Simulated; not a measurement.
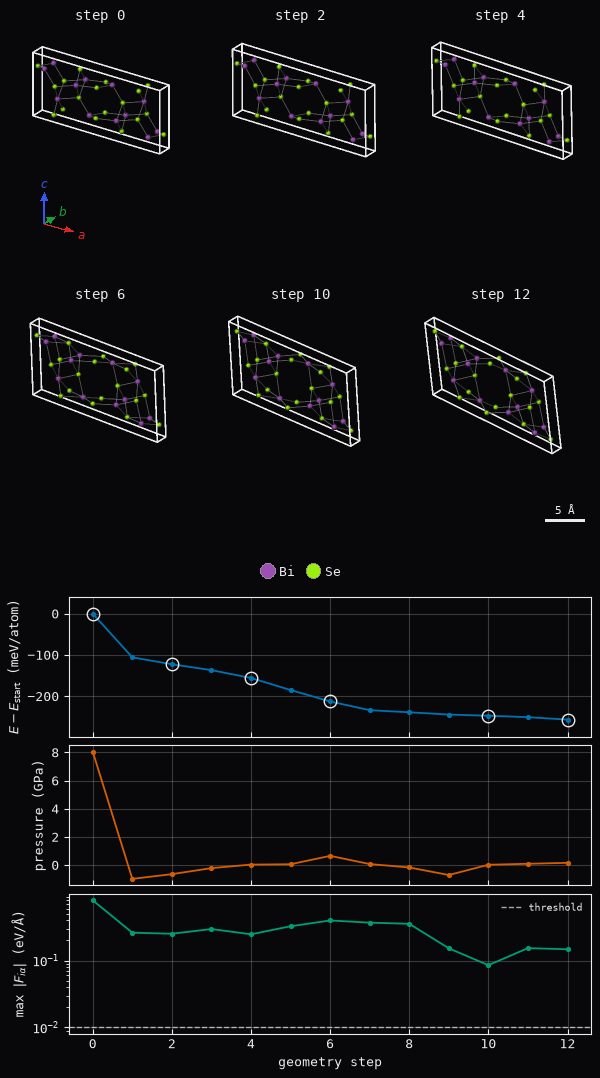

Frames of a relaxation of solid Bi$_{2}$Se$_{3}$ (built on the Ga2O3-12 type type), marked on the history of the run. Style: ball-and-stick. Shown: the conventional cell (2 times the calculation's cell), slightly off an axis. Lengths and directions refer to the drawn axes.

These are results of DFT, PBEsol, plane waves, PAW, not measurements.

Input file:
```yaml
crystal:
  lattice:
    - [8.72689983, -2.16569949, 0.0]
    - [8.72689983, 2.16569949, 0.0]
    - [-1.96721595, 0.0, 8.03063967]
  atoms:
    - { symbol: Bi, position: [0.3411617, 0.3411617, 0.68526966] }
    - { symbol: Bi, position: [0.6588383, 0.6588383, 0.31473034] }
    - { symbol: Bi, position: [0.9095256, 0.9095256, 0.205214] }
    - { symbol: Bi, position: [0.0904744, 0.0904744, 0.794786] }
    - { symbol: Se, position: [0.50353087, 0.50353087, 0.74333591] }
    - { symbol: Se, position: [0.49646913, 0.49646913, 0.25666409] }
    - { symbol: Se, position: [0.82662894, 0.82662894, 0.43676984] }
    - { symbol: Se, position: [0.17337106, 0.17337106, 0.56323016] }
    - { symbol: Se, position: [0.16450498, 0.16450498, 0.10915408] }
    - { symbol: Se, position: [0.83549502, 0.83549502, 0.89084592] }
kpoints:
  mp_grid: { grid: [6, 6, 4] }
hamiltonian:
  xc: pbesol
scf:
  occupations: { method: fermi_dirac, width: 0.03 }
relax:
  f_tol: 0.01
  cell: {}
  max_steps: 120
output:
  write_density: true
  write_potential: true
  elf: true
  volumetric_format: npy
```

Command:
```bash
dft run input.yaml --threads 4 --pin off --max-ram 4608MiB --backend cpu --events-out ev --progress --plain --runs-dir out
```

Describe the path.

The run was cut off at its time limit before the relaxation converged, so the last structure is only a point on the way. After 12 geometry steps the energy has fallen by 257 meV per atom. The largest force component goes from 0.8 to 0.15 eV/Å. Pressure: 8.05 GPa at the start and 0.16 GPa at the end. The largest moves relative to the cell, 1.09 Å, are those of Se9 and Se10. Se10 goes along [−2 0 −1]. By element the largest moves are Se 1.09 Å, Bi 0.61 Å. Cell: a 17.454 → 17.363 Å (−0.5 %), b 4.331 → 4.202 Å (−3.0 %), c 8.268 → 9.387 Å (+13.5 %), β 103.8° → 120.1°. Volume −2.4 %. Near-neighbour distances that change, for instance: Bi3–Se9 4.690 → 3.052 Å, Bi1–Se6 4.855 → 3.368 Å, Se5–Se6 4.275 → 3.273 Å, Bi3–Se7 2.660 → 3.334 Å. New bonds form, among them: Bi3–Se9 (4.69 → 3.05 Å), Bi4–Se10 (4.69 → 3.05 Å). Among the angles between lasting bonds that change: Bi2–Se7–Bi3 115.6° → 86.4°, Se5–Bi4–Se9 107.0° → 84.2°, Se5–Bi1–Se10 94.5° → 114.7°. The space group stays C2/m (No. 12). The run took 5.8 min on 4 threads of Arm Neoverse V1 (shared host), peak memory 1.5 GiB. From step 0 to 2: Se atoms move most (0.34 Å), volume +11.7 %, energy −122 meV per atom. From step 2 to 4: Se atoms move most (0.40 Å), volume −5.0 %, energy −33.2 meV per atom. From step 4 to 6: Se atoms move most (0.36 Å), volume −4.6 %, energy −56.8 meV per atom. From step 6 to 10: Se atoms move most (0.39 Å), volume −0.3 %, energy −34.6 meV per atom. From step 10 to 12: Se atoms move most (0.23 Å), volume −3.3 %, energy −9.4 meV per atom.

```json
{"step": "0", "E − E(0), meV/atom": "0.00", "largest force component, eV/Å": "0.7964", "pressure, GPa": "8.05", "volume, Å³/atom": "30.356"}
{"step": "1", "E − E(0), meV/atom": "-105.73", "largest force component, eV/Å": "0.2614", "pressure, GPa": "-0.98", "volume, Å³/atom": "34.698"}
{"step": "2", "E − E(0), meV/atom": "-122.47", "largest force component, eV/Å": "0.2520", "pressure, GPa": "-0.64", "volume, Å³/atom": "33.922"}
{"step": "3", "E − E(0), meV/atom": "-136.72", "largest force component, eV/Å": "0.2965", "pressure, GPa": "-0.21", "volume, Å³/atom": "33.039"}
{"step": "4", "E − E(0), meV/atom": "-155.71", "largest force component, eV/Å": "0.2474", "pressure, GPa": "0.04", "volume, Å³/atom": "32.228"}
{"step": "5", "E − E(0), meV/atom": "-184.88", "largest force component, eV/Å": "0.3261", "pressure, GPa": "0.06", "volume, Å³/atom": "31.517"}
{"step": "6", "E − E(0), meV/atom": "-212.56", "largest force component, eV/Å": "0.3983", "pressure, GPa": "0.66", "volume, Å³/atom": "30.731"}
{"step": "7", "E − E(0), meV/atom": "-233.65", "largest force component, eV/Å": "0.3693", "pressure, GPa": "0.08", "volume, Å³/atom": "31.142"}
{"step": "8", "E − E(0), meV/atom": "-238.79", "largest force component, eV/Å": "0.3551", "pressure, GPa": "-0.17", "volume, Å³/atom": "31.063"}
{"step": "9", "E − E(0), meV/atom": "-244.26", "largest force component, eV/Å": "0.1526", "pressure, GPa": "-0.70", "volume, Å³/atom": "31.232"}
{"step": "10", "E − E(0), meV/atom": "-247.20", "largest force component, eV/Å": "0.0853", "pressure, GPa": "0.03", "volume, Å³/atom": "30.639"}
{"step": "11", "E − E(0), meV/atom": "-250.53", "largest force component, eV/Å": "0.1537", "pressure, GPa": "0.09", "volume, Å³/atom": "30.232"}
{"step": "12", "E − E(0), meV/atom": "-256.63", "largest force component, eV/Å": "0.1475", "pressure, GPa": "0.16", "volume, Å³/atom": "29.639"}
```
